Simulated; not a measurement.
## Run report: GaP, single-point calculation

- system: GaP (slab, 2 atoms in the cell)
- method: DFT PBE+D3(BJ), scalar-relativistic, plane waves, PAW, no spin polarisation

Figures and captions count atoms from 1; the log counts them from 0 in places.

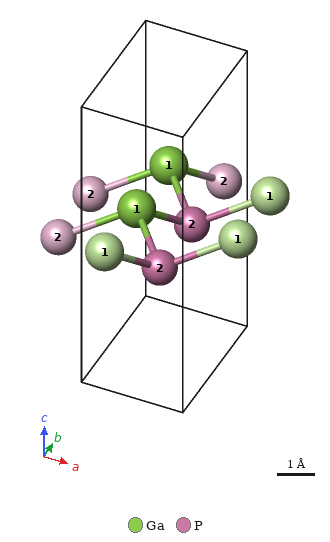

**Figure 1.** The structure as given in the input (ball-and-stick view of the 1 × 2 repeat of the cell, with the vacuum cut short, seen slightly off an axis; neighbours outside the cell are drawn fainter; atoms are numbered from 1 in the order of the input).

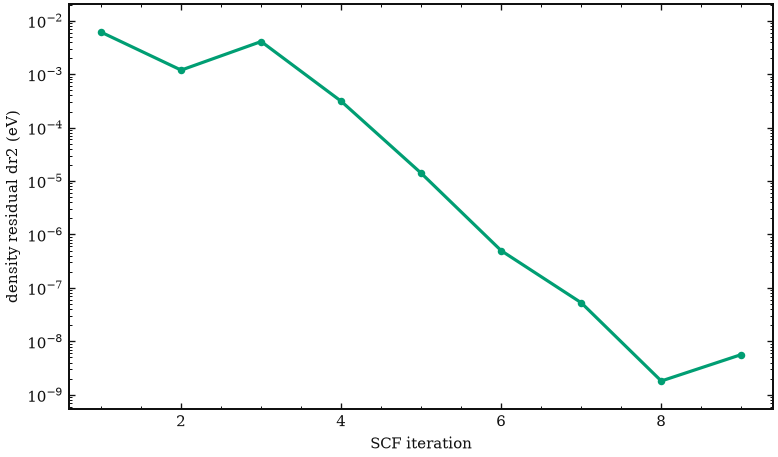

**Figure 2.** Convergence of the self-consistent field: density residual dr2 against the SCF iteration. The residual falls unevenly and jumps up by a factor of two or more 2 times on the way down.

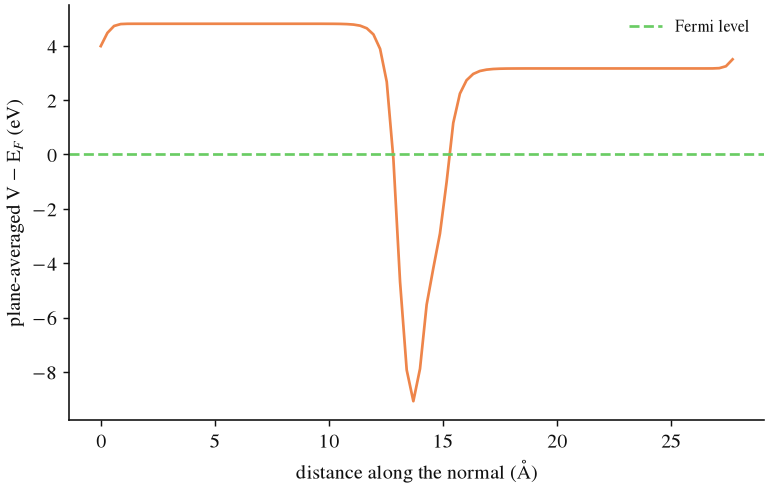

**Figure 3.** Plane average of the electrostatic potential energy of an electron across the cell, from the Fermi level. The vacuum level lies 3.16 eV above the Fermi level on the upper side and 4.81 eV on the lower.

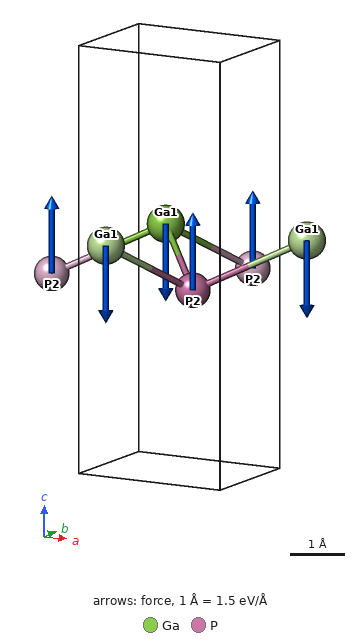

**Figure 4.** Forces on the atoms as blue arrows (ball-and-stick view of the cell of the calculation, with the vacuum cut short, seen slightly off an axis; neighbours outside the cell are drawn fainter; atoms are numbered from 1 in the order of the input). The largest act on P2 (2.19 eV/Å); Ga1 (2.19 eV/Å). The geometry is not a stationary point of this energy.

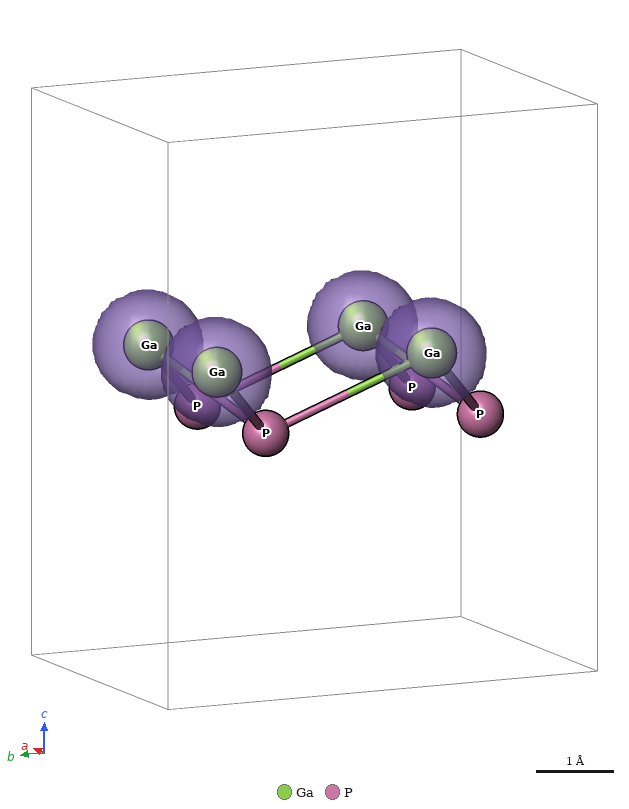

**Figure 5.** Isosurface of the valence pseudo-density at 1 e/Å³ (purple), seen at an oblique angle. Sticks mark near contacts. At this value the density breaks into separate islands; it holds about 50 % of the electrons treated as valence (semicore included). It is pinched off along the Ga–P (2.43 Å) contacts. On the grid the lowest density along these lines, outside the cores, is 0.47 e/Å³ (Ga–P, 2.43 Å). In a PAW calculation such maps are meaningful between the atoms, not at the nuclei.

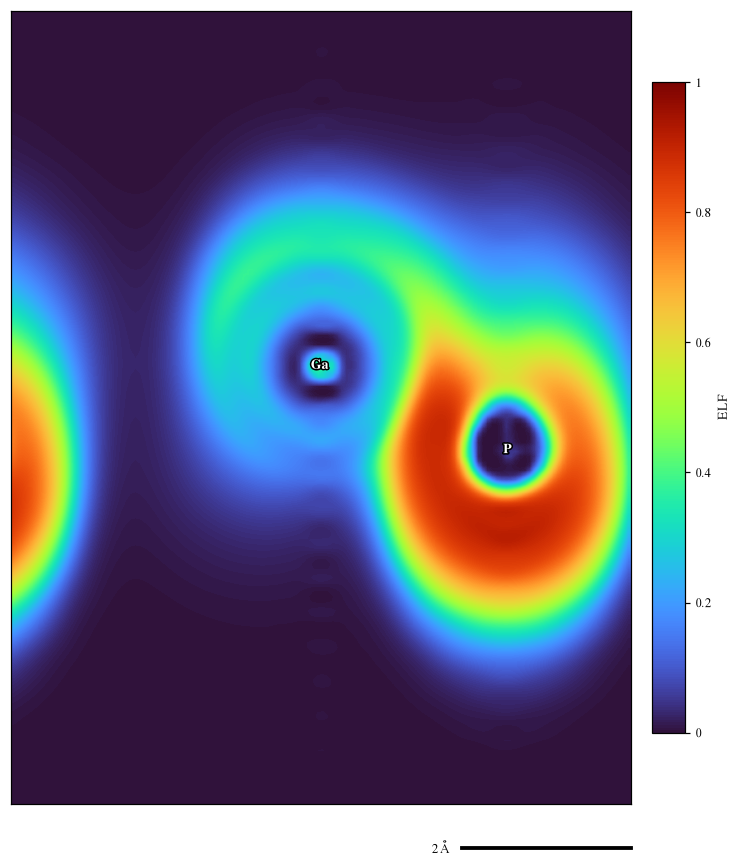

**Figure 6.** ELF on the (110) plane of the calculation cell, a cut from vacuum to vacuum. Atoms in the plane: Ga and P. Ga–P (2.43 Å): the ELF is about 0.75 at the midpoint.

The input and output of the run follow.

### The input
```yaml
crystal:
  lattice:
    - [3.837, 0.0, 0.0]
    - [-1.9185, 3.3229394743, 0.0]
    - [0.0, 0.0, 28.0]
  atoms:
    - { symbol: Ga, position: [0.3333333333, 0.6666666667, 0.5178571429] }
    - { symbol: P, position: [0.6666666667, 0.3333333333, 0.4821428571] }
  periodic: [true, true, false]
basis:
  ecutwfc: 420
kpoints:
  mp_grid: { grid: [9, 9, 1] }
hamiltonian:
  xc: pbe
  dispersion: d3bj
scf:
  occupations: { method: gaussian, width: 0.02 }
output:
  forces: true
  stress: true
  eigenvalues: true
  write_density: true
  write_potential: true
  elf: true
  volumetric_format: npy
```

Command:
```bash
dft run input.yaml --threads 1 --pin off --max-ram 3072MiB --backend cpu --events-out ev --progress --plain --runs-dir out
```

### What the program printed
```
Engine: dft, aarch64-unknown-linux-gnu
Pseudopotentials: kind: paw
Pseudopotential: Ga, paw, valence charge 13, recommended cutoff 420 eV (normal), Ga.paw
Pseudopotential: P, paw, valence charge 5, recommended cutoff 420 eV (normal), P.paw
Functional definition: PBE
  parameter kappa = 0.804
  parameter beta = 0.06672455060314922
  exchange = pbe_x(kappa = kappa, mu = beta*pi^2/3)
  correlation = pbe_c(beta = beta)
Crystal: 2 atoms, lattice volume = 357.003 Å³
Basis set: ecut = 420 eV, 6969 PW (Γ), exchange–correlation on 54×54×384 points (8 copies of the dense FFT grid, shifted against one another)
Bands: 13, of which v1, the nominal top of the filled ones, is band 9 counted from 1 (8 counted from 0)
Symmetry: 6 space group operations
Space group: P3m1 (ITA 156), of the structure as read, at distance tolerance 7.1e-5 Å
k-points: 12 of 81 (time reversal used)
Non-local potential: Ga, projectors of the file, l = 0: 2, l = 1: 2, l = 2: 3, l = 3: 1
Non-local potential: P, projectors of the file, l = 0: 2, l = 1: 2, l = 2: 2
PAW form: soft (Blöchl's): semilocal exchange-correlation on the pseudo side does not see the compensation charge
PAW one-centre angular grid: Ga, 590 points (default); XC on 64 Gauss nodes
PAW one-centre angular grid: P, 110 points (default); XC on 64 Gauss nodes
Initial density: superposition of atomic densities (neutral atoms: chi_scale 0, normalization atom), corrected by the library's trained network
Initial wavefunctions: pseudopotential atomic-orbital guess
Functional: x = pbe(κ = 0.804, μ = 0.2195149727645171), c = pbe(β = 0.06672455060314922)
SCF iter   1: F=—  HF=-4538.412765 eV  |F-HF|=—  |Δ(HF+E_count)|=         —  Δρ=1.04e-3  dr2=6.11e-3  ethr=1.77e-3  ⟨swp⟩=9.3  Hψ=1265  notcnv=0
preconditioner: auto → none  [insulator: Δε(μ)=0.506 eV  Ē_g=13.679 eV  σ=0.020 eV  W_gap=1.00  n_scr=14 (ndim 8)  ℏωp=8.3 eV  f_vac=0.809  D(μ)=0.00/eV (n_scr^D=0)  ε∞_Penn≈1.4]
SCF iter   2: F=—  HF=-4538.413046 eV  |F-HF|=—  |Δ(HF+E_count)|=   2.81e-4  Δρ=4.43e-4  dr2=1.19e-3  ethr=3.39e-5  ⟨swp⟩=4.1  Hψ=486  notcnv=0
SCF iter   3: F=—  HF=-4538.414998 eV  |F-HF|=—  |Δ(HF+E_count)|=   1.95e-3  Δρ=4.04e-4  dr2=4.08e-3  ethr=6.61e-6  ⟨swp⟩=4.0  Hψ=384  notcnv=0  recentre
SCF iter   4: F=—  HF=-4538.414740 eV  |F-HF|=—  |Δ(HF+E_count)|=   2.58e-4  Δρ=1.45e-4  dr2=3.11e-4  ethr=6.61e-6  ⟨swp⟩=3.9  Hψ=323  notcnv=0
SCF iter   5: F=—  HF=-4538.415042 eV  |F-HF|=—  |Δ(HF+E_count)|=   3.02e-4  Δρ=5.55e-5  dr2=1.40e-5  ethr=1.73e-6  ⟨swp⟩=4.4  Hψ=312  notcnv=0
SCF iter   6: F=—  HF=-4538.415158 eV  |F-HF|=—  |Δ(HF+E_count)|=   1.17e-4  Δρ=1.32e-5  dr2=4.97e-7  ethr=7.80e-8  ⟨swp⟩=3.6  Hψ=360  notcnv=0
iter 7 met the thresholds in force, and the SCF goes on: an eigenvalue changes by 14.13 meV, over its tolerance of 10.00 meV (output.eigenvalues, Limitations)
SCF iter   7: F=-4538.415158 eV  HF=-4538.415158 eV  |F-HF|=3.91e-9  |Δ(HF+E_count)|=   1.08e-7  Δρ=3.75e-6  dr2=5.27e-8  ethr=5.56e-10  ⟨swp⟩=20.1  Hψ=1652  notcnv=0
iter 8 met the thresholds in force, and the SCF goes on: an eigenvalue changes by 17.23 meV, over its tolerance of 10.00 meV (output.eigenvalues, Limitations)
SCF iter   8: F=-4538.415158 eV  HF=-4538.415158 eV  |F-HF|=3.01e-8  |Δ(HF+E_count)|=  3.64e-10  Δρ=7.97e-7  dr2=1.81e-9  ethr=2.93e-10  ⟨swp⟩=10.5  Hψ=1252  notcnv=0
Mixer restart at iter 8: flushing history
SCF iter   9: F=-4538.415158 eV  HF=-4538.415158 eV  |F-HF|=8.04e-9  |Δ(HF+E_count)|=   3.42e-8  Δρ=9.73e-7  dr2=5.65e-9  ethr=1.01e-11  ⟨swp⟩=11.0  Hψ=1261  notcnv=0
SCF 1 converged in 9 iterations: F = -4538.415158 eV  dr2 = 5.65e-9
  greatest PAW one-centre occupation: 0.995 electrons in one spin orbital (limit 2), on the Ga atom at site 0 (counted from 0), in its partial waves of l = 2
SCF converged after 9 iterations
an eigenvalue changed by more than its tolerance at an iteration that met the thresholds in force, so the SCF went on 2 times, its first undamped step at iteration 8: the last check found none over its tolerance
Free energy (F): -4538.415158 eV
Harris-Foulkes:  -4538.415158 eV  (|F-HF|=8.04e-9)
Internal energy: -4538.415158 eV  (E = F + TS)
E sigma→0 (E₀):  -4538.415158 eV
Fermi energy:    -3.984694 eV
--- Per-component energies (eV) ---
  E_band       = -258.542089
  E_kinetic    = 181.092129
  E_local      = -16544.727455  (includes V_loc(G=0)·N_el)
  E_nonlocal   = 457.704600
  E_hartree    = 8089.658824
  E_xc         = -127.907027
  E_vxc        = -114.975544  (∫ρ·V_xc dr)
  E_paw        = -2557.064608  (= ΣΔE_a)
  E_vpaw       = -416.955152  (= ΣTr[D̂ρ^β])
  E_aug_tail   = -0.000109  (compensation charges beyond the density's cutoff)
  E_ewald      = 5963.088998
  E_disp       = -0.260510  (pairwise vdW)
  E_smearing   = -0.000000  (= −TS)
  E_closure    = -0.000000  (closes the sum)
  Σ components = -4538.415158   (vs F -4538.415158, Δ=0.00e0)
--- Forces (eV/Å), atoms counted from 1 ---
  atom   1  Ga    -0.00000000     0.00000000    -2.18524306
  atom   2  P      0.00000000    -0.00000000     2.18528394
  max |Σ_I F_I| component: 4.09e-5 eV/Å
--- 2D stress c σ (N/m, compression-positive) ---
       -1.266880       0.000000       0.000000
        0.000000      -1.266880       0.000000
        0.000000       0.000000       0.000000
  P = ½ c Tr σ = -1.2669 N/m
--- Band table (eV; the first three rows and the last of 12) ---
  k-point 0: bands = ["-18.9385", "-18.8816", "-18.8816", "-18.7734", "-18.7734", "-15.2553", "-8.1481", "-4.2182", "-4.2182", "-3.2327", "-1.5645 (-1.5646°)", "-0.6638", "0.0473"]
  k-point 1: bands = ["-18.9359", "-18.8866", "-18.8819", "-18.7755", "-18.7689", "-15.1220", "-8.1055", "-5.1526", "-4.4380", "-3.0979", "-1.0329 (-1.0343°)", "-0.4404", "0.1935"]
  k-point 2: bands = ["-18.9317", "-18.8970", "-18.8828", "-18.7805", "-18.7571", "-14.7380", "-8.2405", "-6.2906", "-4.8971", "-2.9741", "-1.0848 (-1.0848°)", "-0.1411", "0.5356"]
  k-point 11: bands = ["-18.9371", "-18.8970", "-18.8927", "-18.7769", "-18.7456", "-13.2282", "-10.1276", "-7.4582", "-5.2834", "-3.7470", "-0.4356", "1.4558", "2.2564"]
  ° read free of the cell's end (the report's vacuum.weakly_bound_levels)
```

### Results in brief

- outcome: converged
- electrons treated: 18
- free energy: −4538.4152 eV
- work function, top face: 3.16 eV
- work function, bottom face: 4.81 eV
- Fermi energy: −3.985 eV
- gap on the k-point mesh: 0.47 eV
- work function (upper face): 3.16 eV
- largest force (length of the vector): 2.185 eV/Å
- hardware: 1 thread of Arm Neoverse V1, 24 GiB of memory available, shared host
- wall time: 12 s
- peak memory: 0.43 GiB
